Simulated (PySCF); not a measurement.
## NMR shielding calculation of C5H11P

The run: NMR shielding calculation of C5H11P. Method and program: GIAO OPBE/IGLO-II NMR shielding, non-relativistic, gas phase (PySCF 2.14.0).

The geometry comes from this level: GFN2-xTB. It belongs to a series of runs on one base structure; here: OPBE/IGLO-II; guess huckel. Figures and captions count atoms from 1; the log counts them from 0 in places.

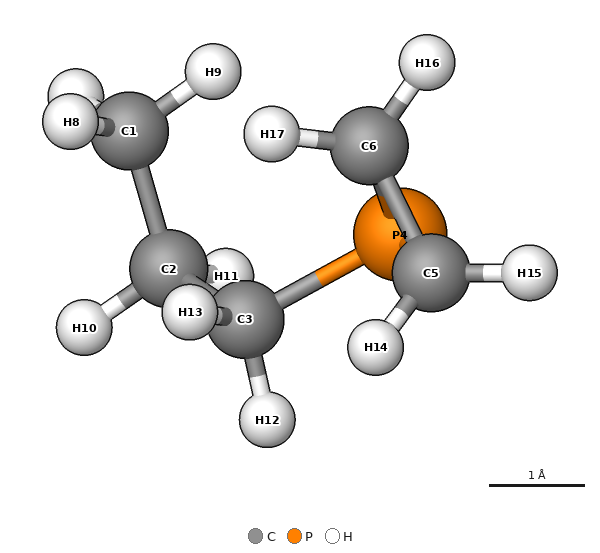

The input geometry (ball-and-stick view, seen at a tilt; atoms are numbered from 1 in the order of the input).

Summary

| quantity | value |
| --- | --- |
| outcome | converged |
| total energy | −538.407529 hartree |
| HOMO | −5.80 eV |
| LUMO | 0.03 eV |
| dipole moment | 1.24 D |
| isotropic shielding, C | 150.6 to 182.2 ppm |
| isotropic shielding, P | 591.6 ppm |
| isotropic shielding, H | 29.9 to 31.8 ppm |
| hardware | 1 CPU thread, shared host |
| wall time | 34 s |
| peak memory | 0.7 GiB |

Settings chosen away from the usual ones: OPBE/IGLO-II; guess huckel.

Input file
```
{"job": {"kind": "nmr", "xc": "OPBE", "basis": "IGLO-II", "pop": true, "scf": {"guess": "huckel"}}, "charge": 0, "multiplicity": 1}
C     -2.046265     0.602702     0.179164
C     -1.635726    -0.784090    -0.295343
C     -0.148714    -1.046529    -0.072032
P      0.925264     0.097375    -1.096680
C      2.481589    -0.035449    -0.120403
C      1.633818     1.156084     0.235455
H     -3.106250     0.770730     0.003827
H     -1.851061     0.716990     1.243710
H     -1.482402     1.363098    -0.359417
H     -2.215611    -1.540893     0.240059
H     -1.862210    -0.883352    -1.359673
H      0.088762    -2.069147    -0.382875
H      0.100611    -0.945301     0.987419
H      2.560483    -0.838421     0.600609
H      3.405162     0.156359    -0.649849
H      2.001957     2.128109    -0.064698
H      1.143596     1.163768     1.199741
```

The first line tells a small driver script what to run in PySCF; the rest is the geometry in Å.

Run as:
```bash
OMP_NUM_THREADS=1 python <driver script> task.json out
```

Output
```
final grid: 127064 points
cycle   1  E = -534.5422857667  dE =  8.269e-01  |g| = 3.932e+00  |ddm| = 4.990e+00
cycle   2  E = -524.3284342818  dE =  1.021e+01  |g| = 5.864e+00  |ddm| = 2.771e+01
cycle   3  E = -538.1806481287  dE = -1.385e+01  |g| = 8.470e-01  |ddm| = 2.751e+01
cycle   4  E = -538.3238498801  dE = -1.432e-01  |g| = 5.580e-01  |ddm| = 1.750e+00
cycle   5  E = -538.4002461372  dE = -7.640e-02  |g| = 1.674e-01  |ddm| = 6.734e-01
cycle   6  E = -538.4062021753  dE = -5.956e-03  |g| = 7.059e-02  |ddm| = 1.891e-01
cycle   7  E = -538.4073338841  dE = -1.132e-03  |g| = 2.563e-02  |ddm| = 8.602e-02
cycle   8  E = -538.4075142110  dE = -1.803e-04  |g| = 7.464e-03  |ddm| = 3.157e-02
cycle   9  E = -538.4075279704  dE = -1.376e-05  |g| = 2.139e-03  |ddm| = 7.889e-03
cycle  10  E = -538.4075289776  dE = -1.007e-06  |g| = 7.120e-04  |ddm| = 2.107e-03
cycle  11  E = -538.4075291150  dE = -1.374e-07  |g| = 1.448e-04  |ddm| = 9.275e-04
cycle  12  E = -538.4075291180  dE = -2.967e-09  |g| = 1.108e-04  |ddm| = 2.658e-04
cycle  13  E = -538.4075291212  dE = -3.259e-09  |g| = 1.255e-05  |ddm| = 1.190e-04
cycle  14  E = -538.4075291213  dE = -3.809e-11  |g| = 3.991e-06  |ddm| = 1.781e-05
converged SCF energy = -538.4075291213

GIAO shielding tensors (ppm)
atom      isotropic    diamagn.    paramagn.     s11        s22        s33       span
  0 C      173.598     244.034     -70.437    163.702    170.457    186.634     22.932
  1 C      164.047     239.915     -75.868    155.967    162.571    173.604     17.637
  2 C      150.642     243.990     -93.348    128.204    152.528    171.193     42.989
  3 P      591.571     968.319    -376.749    363.887    446.131    964.695    600.808
  4 C      182.237     253.947     -71.710    153.544    181.531    211.637     58.093
  5 C      177.846     250.660     -72.814    144.284    178.343    210.910     66.626
  6 H       30.952      29.197       1.755     26.260     28.184     38.413     12.153
  7 H       31.418      30.743       0.675     27.431     29.709     37.113      9.682
  8 H       30.380      30.775      -0.395     25.439     32.145     33.556      8.116
  9 H       30.179      29.333       0.846     24.562     28.492     37.483     12.921
 10 H       30.325      29.820       0.505     25.822     29.097     36.056     10.234
 11 H       29.938      31.136      -1.197     23.958     30.079     35.777     11.819
 12 H       31.772      32.293      -0.521     26.877     31.902     36.536      9.660
 13 H       31.269      31.569      -0.301     25.249     28.885     39.672     14.423
 14 H       31.231      30.874       0.357     25.476     26.109     42.106     16.630
 15 H       31.171      30.994       0.177     25.578     26.089     41.846     16.268
 16 H       31.233      31.923      -0.690     25.945     28.759     38.995     13.050
```

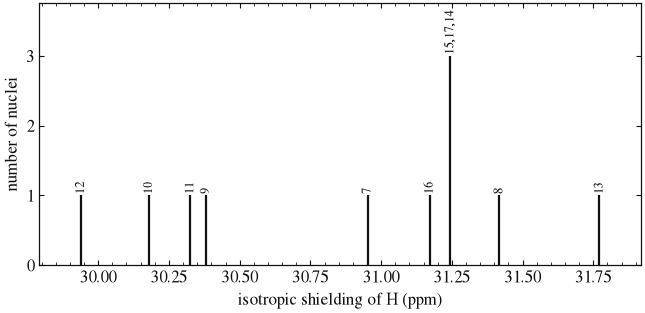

Isotropic shieldings of the hydrogen nuclei in this fixed geometry, labelled by atom number; shielding grows to the right, so chemical shift grows to the left. The least shielded is H12 (29.9 ppm), the most shielded H13 (31.8 ppm).

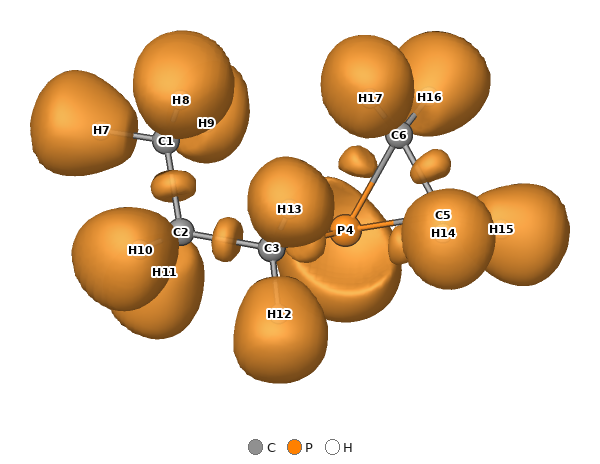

Isosurface of the ELF at 0.85 (orange), seen at a tilt. Only the valence region is drawn (cores and ρ < 0.01 e/Å³ removed).

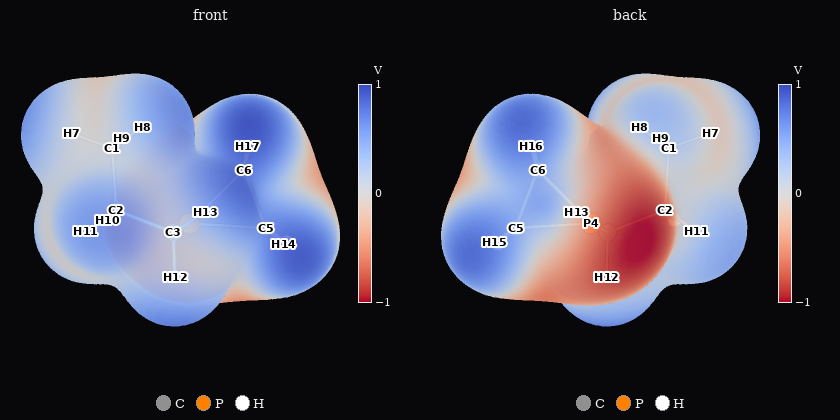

The molecular electrostatic potential painted on the density surface at 0.002 e/bohr³, seen at a tilt and from behind; the colour scale runs from red (negative) to blue (positive). Its dipole moment is 1.24 D.

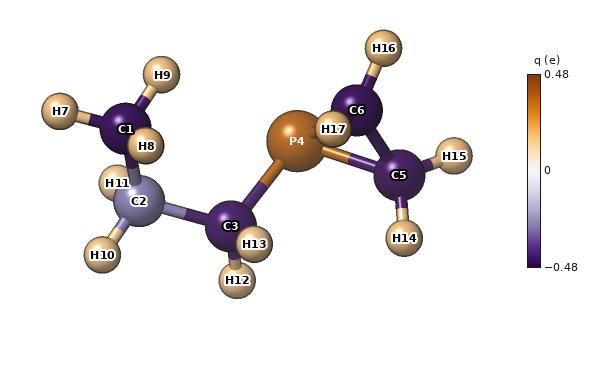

IAO charges, as the colour of each atom (ball-and-stick view, seen at an oblique angle; atoms are numbered from 1 in the order of the input). By element: C −0.46 to −0.27, P +0.39 and H +0.14 to +0.17 e.

Hardware: one thread of Arm Neoverse V2. The machine was shared with other jobs.
